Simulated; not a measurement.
## Electronic structure of CH7NO2Zr in real space

```yaml
atoms:
  - { symbol: C, position_ang: [-1.3674, -0.0412, 1.1641] }
  - { symbol: Zr, position_ang: [0.2340, -0.2125, -0.3924] }
  - { symbol: N, position_ang: [1.4731, 1.3728, -0.0777] }
  - { symbol: O, position_ang: [1.1560, -1.8552, 0.0113] }
  - { symbol: O, position_ang: [-0.6791, -0.0069, -2.0762] }
  - { symbol: H, position_ang: [-1.9216, 0.8990, 1.0680] }
  - { symbol: H, position_ang: [-2.0901, -0.8618, 1.0774] }
  - { symbol: H, position_ang: [-0.9479, -0.0751, 2.1756] }
  - { symbol: H, position_ang: [1.3957, 2.2784, -0.5202] }
  - { symbol: H, position_ang: [2.3003, 1.3686, 0.5033] }
  - { symbol: H, position_ang: [1.5164, -2.7363, 0.0024] }
  - { symbol: H, position_ang: [-1.0696, -0.1297, -2.9356] }
```

Geometry: PBE0-D4/def2-TZVP; core potentials replace the inner electrons of Zr.

All numbers below come from RKS PBE0-D4/def2-TZVPP.

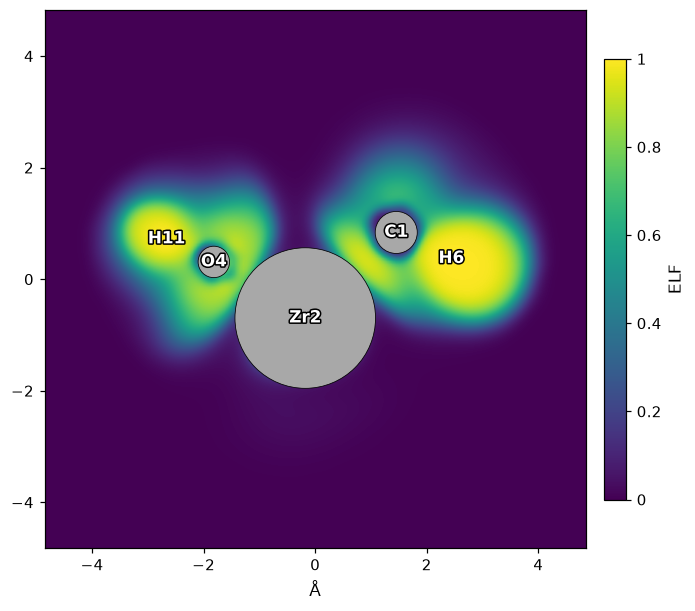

Figure 1. ELF on the plane of atoms Zr2, C1 and H6. Grey discs cover the atomic cores.

### Read the bonding off the picture.

Atoms in the plane: C, Zr, O and H. Zr–O (1.93 Å): the ELF peaks at about 0.80 in the valence shell of O, 0.6 Å from its nucleus, and drops to about 0.20 between the two atoms. C–Zr (2.24 Å): the ELF peaks at about 0.95 in the valence shell of C, 0.7 Å from its nucleus, and is about 0.50 at the midpoint. O–H (0.95 Å): the ELF climbs to about 1 towards the hydrogen, as it does in any bond to H; an ordinary covalent bond to hydrogen. C–H (1.10 Å): the ELF climbs to about 1 towards the hydrogen: a covalent bond by its length.

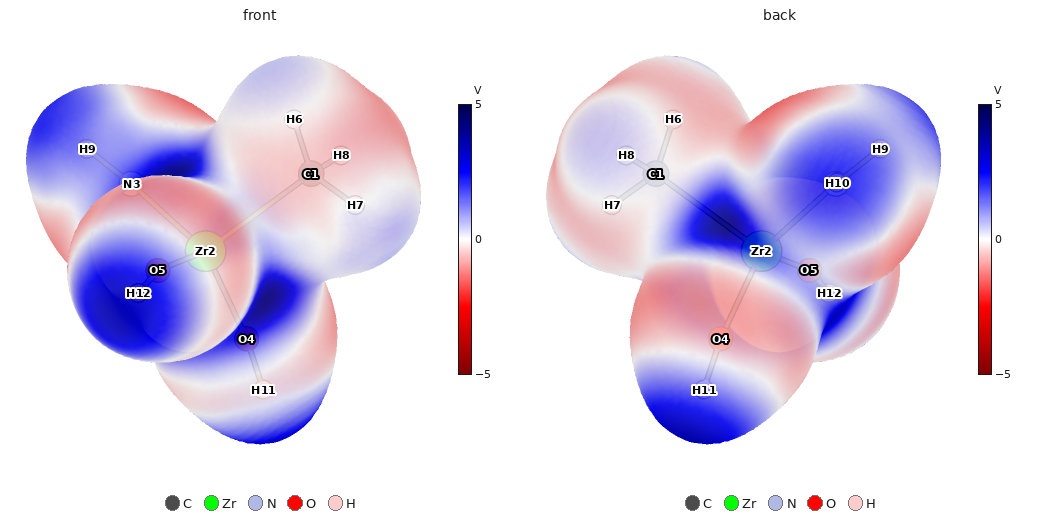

Figure 2. The molecular electrostatic potential painted on the density surface at 0.004 e/bohr³, seen from the front and from behind; the colour scale runs from red (negative) to blue (positive).

### Where is the surface potential most negative and most positive?

The most negative region (about −1.3 V) lies over N3, the most positive (about +4.0 V) over Zr2. N3 is a likely acceptor of a hydrogen bond.

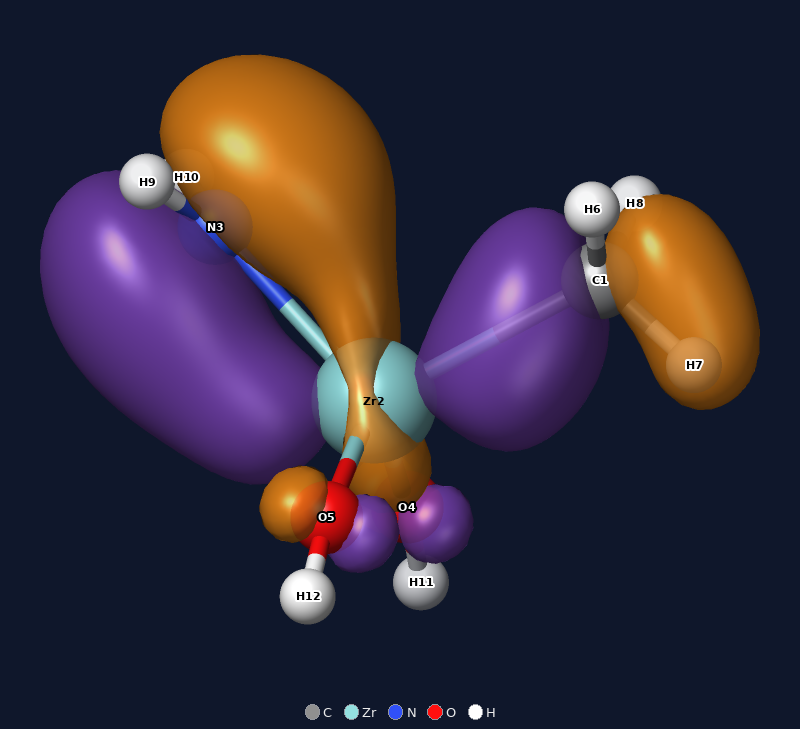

Figure 3. The HOMO−1 at ±0.1 Å⁻³ᐟ² (orange and purple are the two phases), seen at a tilt.

### Where does this orbital lie, and at what energy?

It lies mainly on N3 (about 55 %), Zr2 (about 20 %) and C1 (about 10 %). Its energy is −7.28 eV.

The PBE0-D4/def2-TZVPP single point behind this (12 atoms in its input) took 2.3 s (wall time) on one NVIDIA H100 GPU, with 2 threads of AMD EPYC 7R13. Command: `dft run in.yaml --threads 2 --pin off --events-out ev --progress --plain --max-ram 22528MiB --backend cuda --devices 0, --max-vram 18GiB`. The host and GPU were shared with other jobs. The program was a development build.
